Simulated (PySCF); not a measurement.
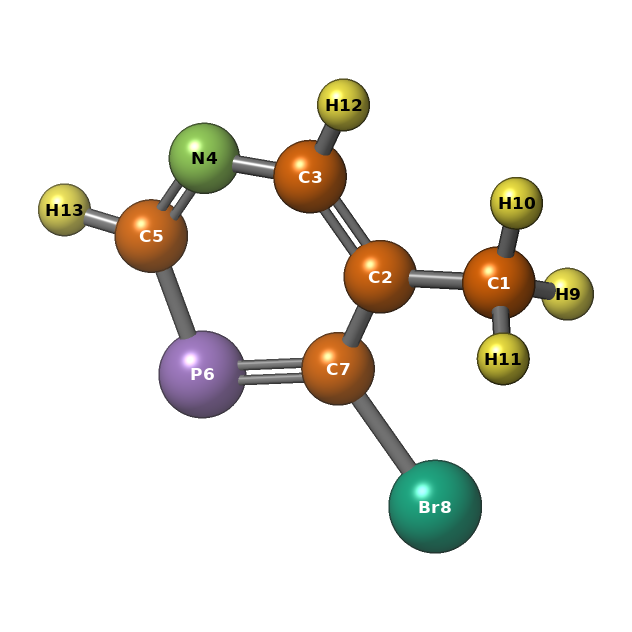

The computed structure is the end point of a GFN2-xTB optimisation. No frequency run is at hand to confirm it as a minimum. Properties computed with B3LYP/pcJ-1 (pcSseg-1 on Br) indirect spin-spin coupling, non-relativistic, gas phase (PySCF 2.14.0). Isotopes: 13C, 1H, 15N, 31P.

Give the spin–spin coupling constants of these pairs, with the number of bonds between them: C3/N4, N4/C5, C5/P6, P6/C7, C2/P6, C2/N4, N4/H12, N4/H13, P6/H13, C1/N4, C3/P6, N4/C7.

| pair | bonds apart | J (Hz) |
| --- | --- | --- |
| C3, N4 | 1 | −3.4 |
| N4, C5 | 1 | −0.8 |
| C5, P6 | 1 | −92.2 |
| P6, C7 | 1 | −97.7 |
| C2, P6 | 2 | −13.1 |
| C2, N4 | 2 | 2.3 |
| N4, H12 | 2 | −11.6 |
| N4, H13 | 2 | −9.5 |
| P6, H13 | 2 | 70.5 |
| C1, N4 | 3 | −0.5 |
| C3, P6 | 3 | 26.8 |
| N4, C7 | 3 | −5.7 |

The geometry is semi-empirical. Around Br, P such bond lengths and angles can be off by a tenth of an ångström or more and by several degrees, and values that hang on the shape move with them.

The PySCF run behind this (13 atoms in its input) took 3.5 min of wall time on one thread (processor not recorded).
